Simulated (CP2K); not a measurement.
# A CP2K job on KLi (Lithium Potassium)

Aim: the excited states of KLi (Lithium Potassium).

Program for the calculation: CP2K 2026.2.

3 further runs of the same task are left out: 1 that didn't finish, 2 set aside as unsound or not needed. Runs told in other sessions of the task aren't counted.

**1. The structure to begin with**

KLi: 2 atoms, total charge 0, spin state singlet. As SMILES, `[Li][K]`. The bond length is the measured one.

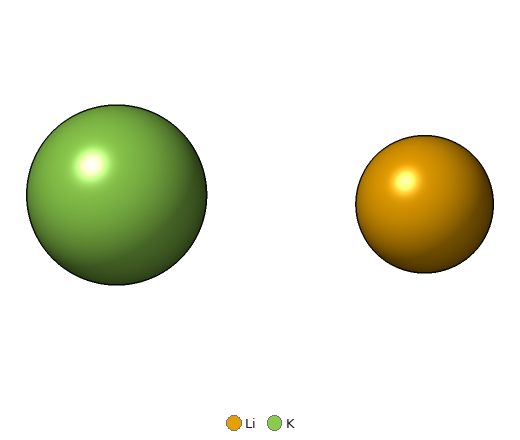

Viewed from a chosen angle; lithium amber, potassium green.

**2. The run**

Input file mol.inp:

```
&GLOBAL
   PROJECT_NAME mol
   RUN_TYPE SCF
   PRINT_LEVEL MEDIUM
&END GLOBAL
&FORCE_EVAL
   METHOD QS
   &DFT
      BASIS_SET_FILE_NAME ./x2c_svpall.basis
      POTENTIAL_FILE_NAME POTENTIAL
      &QS
         METHOD GAPW
         EPS_DEFAULT 1.0E-10
      &END QS
      &MGRID
         CUTOFF 280
         REL_CUTOFF 50
         NGRIDS 4
      &END MGRID
      &POISSON
         PERIODIC NONE
         POISSON_SOLVER WAVELET
      &END POISSON
      &SCF
         SCF_GUESS ATOMIC
         EPS_SCF 1.0E-06
         MAX_SCF 50
         &OT
            MINIMIZER DIIS
            PRECONDITIONER FULL_ALL
         &END OT
         &OUTER_SCF
            EPS_SCF 1.0E-06
            MAX_SCF 8
         &END OUTER_SCF
      &END SCF
      &XC
         &XC_FUNCTIONAL
            &LDA_X
            &END LDA_X
            &LDA_C_VWN
            &END LDA_C_VWN
         &END XC_FUNCTIONAL
      &END XC
      &RELATIVISTIC
         METHOD ZORA
         ZORA_TYPE MP
         TRANSFORMATION ATOM
         POTENTIAL FULL
      &END RELATIVISTIC
      &PRINT
         &MOMENTS
            PERIODIC F
            REFERENCE COM
            MAX_MOMENT 1
         &END MOMENTS
         &MO_CUBES
            NLUMO 5
            NHOMO -1
            WRITE_CUBE F
         &END MO_CUBES
         &HIRSHFELD OFF
         &END HIRSHFELD
      &END PRINT
   &END DFT
   &SUBSYS
      &CELL
         ABC 12.7 12.7 12.7
         PERIODIC NONE
      &END CELL
      &COORD
         Li     0.000000     0.000000     0.000000
         K      0.000000     0.000000     3.270000
      &END COORD
      &TOPOLOGY
         &CENTER_COORDINATES
         &END CENTER_COORDINATES
      &END TOPOLOGY
      &KIND Li
         BASIS_SET x2c-SVPall
         POTENTIAL ALL
         LEBEDEV_GRID 194
         RADIAL_GRID 150
      &END KIND
      &KIND K
         BASIS_SET x2c-SVPall
         POTENTIAL ALL
         LEBEDEV_GRID 194
         RADIAL_GRID 150
      &END KIND
   &END SUBSYS
   &PROPERTIES
      &TDDFPT
         NSTATES 3
         MAX_ITER 50
         CONVERGENCE [eV] 1.0E-04
         &DIPOLE_MOMENTS
            DIPOLE_FORM LENGTH
         &END DIPOLE_MOMENTS
      &END TDDFPT
   &END PROPERTIES
&END FORCE_EVAL
```

The run is started by

```bash
$ OMP_NUM_THREADS=1 cp2k.psmp -i mol.inp -o mol.out
```

What it wrote:

```text
*******************************************************************************
 *   ___                                                                       *
 *  /   \                                                                      *
 * [ABORT]                                                                     *
 *  \___/                    invalid value for enumeration:SCF                 *
 *    |                                                                        *
 *  O/|                                                                        *
 * /| |                                                                        *
 * / \                                     input/input_enumeration_types.F:215 *
 *******************************************************************************

 ===== Routine Calling Stack =====

            4 val_create_parsing
            3 section_vals_parse
            2 section_vals_parse
            1 read_input

Program received signal SIGABRT: Process abort signal.
```

Wall time 0.18 s (1 thread of Arm Neoverse V2, shared host).

**3. Diagnosis**

The input was rejected.

The telling line is `\___/                    invalid value for enumeration:SCF`. The fault: unknown run type.
